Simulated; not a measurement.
Single-point calculation of GeHCl

System: GeHCl.
Method: BLYP/def2-TZVPP, RKS.

The geometry was optimised with B3LYP/def2-SVP.

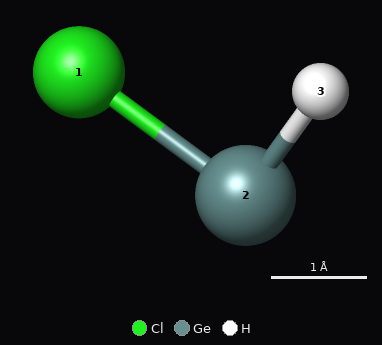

Fig. 1: The input geometry (ball-and-stick view, seen at a tilt; atoms are numbered from 1 in the order of the input). Sticks mark near contacts.

**Input file**
```yaml
basis:
  gaussian:
    orbitals: def2-TZVPP
crystal:
  periodic: [false, false, false]
  atoms:
    - symbol: Cl
      position_ang: [-1.488932, 0.320523, 1.032363]
    - symbol: Ge
      position_ang: [0.109202, -0.510872, -0.250360]
    - symbol: H
      position_ang: [1.306930, -0.069252, 0.732197]
hamiltonian:
  xc: {name: BLYP}
```

Run as:
```bash
dft run run.yaml --threads 1 --pin off --max-ram 3480MiB --events-out events.jsonl --progress --plain --runs-dir runs
```

**What the program printed**
```
Functional definition: BLYP
  name "BLYP"
  parameter beta = 0.0042
  parameter a = 0.04918
  parameter b = 0.132
  parameter c = 0.2533
  parameter d = 0.349
  exchange = b88_x(beta = beta)
  correlation = lyp_c(a = a, b = b, c = c, d = d)
711 factors; their error is unknown
mean field evaluation 1: about -69058.2319 eV, gradient 2.8e1 eV
mean field evaluation 2: about -69053.2149 eV, gradient 5.5e1 eV
mean field evaluation 4: about -69059.5503 eV, gradient 2.6e0 eV
mean field evaluation 8: about -69059.5472 eV, gradient 6.6e-2 eV
mean field -69059.54722362 eV, -2537.8915502258 hartree, gradient 7.8e-5 eV, S^2 0.000000; 0 other end points of the search recorded, 0 dependent functions left out
reference -69059.54748593 eV, -2537.8915598653 hartree; 25, 25 occupied and 79, 79 virtual orbitals, 711 factors
Total energy: -69059.54748593 eV, -2537.8915598653 hartree
```

**Key numbers**

| quantity | value |
| --- | --- |
| outcome | converged |
| total energy | −2537.891560 hartree |
| basis functions | 104 |
| SCF solution under orbital rotations | stable |
| hardware | 1 thread of AMD EPYC (Zen 3), 32 GiB of memory available, shared host |
| wall time | 2 s |
| peak memory | 0.12 GiB |
